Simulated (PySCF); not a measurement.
## Electronic structure of C5H4O2 (SMILES O=c1cccco1) in real space

The calculation's input:

```
{"job": {"kind": "uv", "xc": "CAM-B3LYP", "basis": "def2-SVPD", "dynamic": true, "nstates": 6, "ntriplets": 0}, "charge": 0, "multiplicity": 1}
O     -1.573653    -1.501616     1.642805
C     -0.871373    -0.852293     0.923809
C     -1.189492     0.400704     0.263869
C     -0.289450     1.029436    -0.535904
C      1.007849     0.464888    -0.745275
C      1.288897    -0.701241    -0.119514
O      0.419402    -1.330833     0.666348
H     -2.188292     0.796395     0.450816
H     -0.555087     1.971947    -1.022215
H      1.753459     0.942654    -1.379572
H      2.240472    -1.232867    -0.195203
```

Command:

```sh
OMP_NUM_THREADS=1 python probes_run.py task.json out
```

Geometry: PBE0-D3(BJ)/def2-SVP.

The calculation used CAM-B3LYP/def2-SVPD, SCF density, gas phase (PySCF).

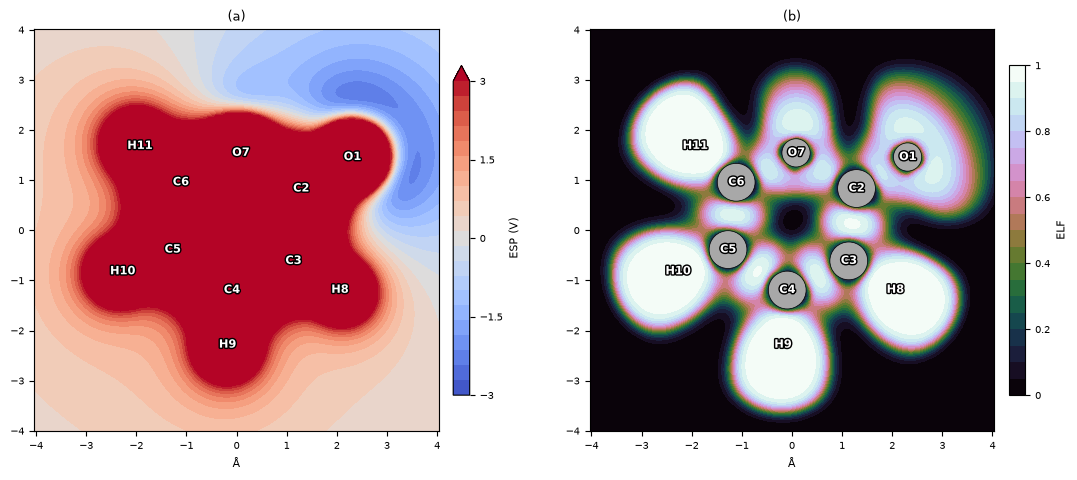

Figure 1. (a) molecular electrostatic potential; (b) ELF on the molecular plane. Grey discs cover the atomic cores in the ELF map.

> Describe what can be read from this map.

The plane passes through O, C and H nuclei. C–O (1.20 Å): the ELF peaks at about 0.85 between the atoms; a short, multiple covalent bond. C–C (1.35 Å): the ELF peaks at about 0.95 between the atoms; a covalent bond. C–H (1.09 Å): the ELF climbs to about 1 towards the hydrogen, as it does in any bond to H: a covalent bond by its length. C–O (1.33 Å): the ELF peaks at about 0.90 between the atoms: a shared but strongly polarised pair. C–C (1.43 Å): the ELF peaks at about 0.95 between the atoms, as expected for localised, covalent bonding. The ELF also peaks beside O1 and O7, away from the bonds: lone-pair regions. In this plane, outside the dense part of the molecule, the potential is most negative (−2.3 V) near O1.

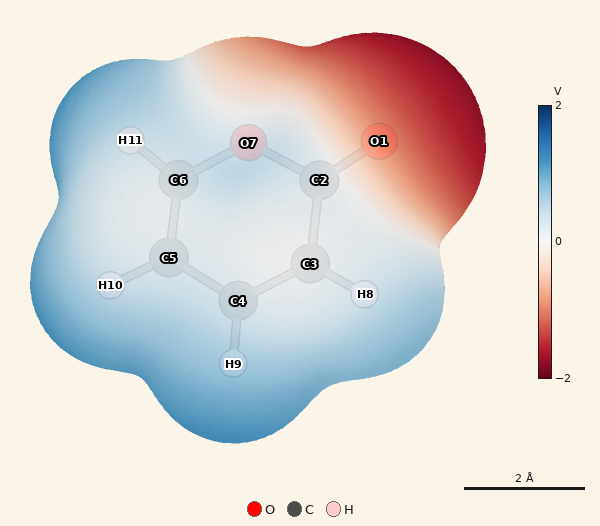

Figure 2. The electrostatic potential painted on the density surface at 0.001 e/bohr³, seen at a tilt; the colour scale runs from red (negative) to blue (positive).

> Where is the surface potential most negative and most positive?

The most negative region (about −1.8 V) lies over O1, the most positive (about +1.2 V) over H9, H10 and H11. O1 is a likely acceptor of a hydrogen bond.

> How polar is the molecule by this calculation?

Its dipole moment is 4.88 D.

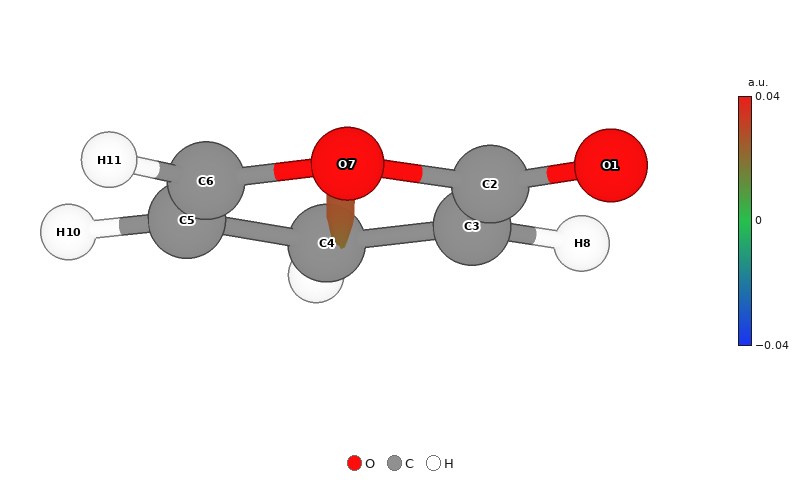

Figure 3. Non-covalent interaction (NCI) plot: the surface where the reduced density gradient is 0.4, for densities under 0.05 a.u., coloured by sign(λ₂)ρ; seen from one side.

> Identify the weak interactions.

Inside the ring or cage of C2, C3, C4, C5, C6 and O7: steric crowding (red).

The TDDFT CAM-B3LYP/def2-SVPD run behind this (11 atoms in its input) took 74 s of wall time on one thread of Intel Xeon at 2.5 GHz, with a peak memory of 0.81 GiB. The host was shared with other jobs, which can slow a run.
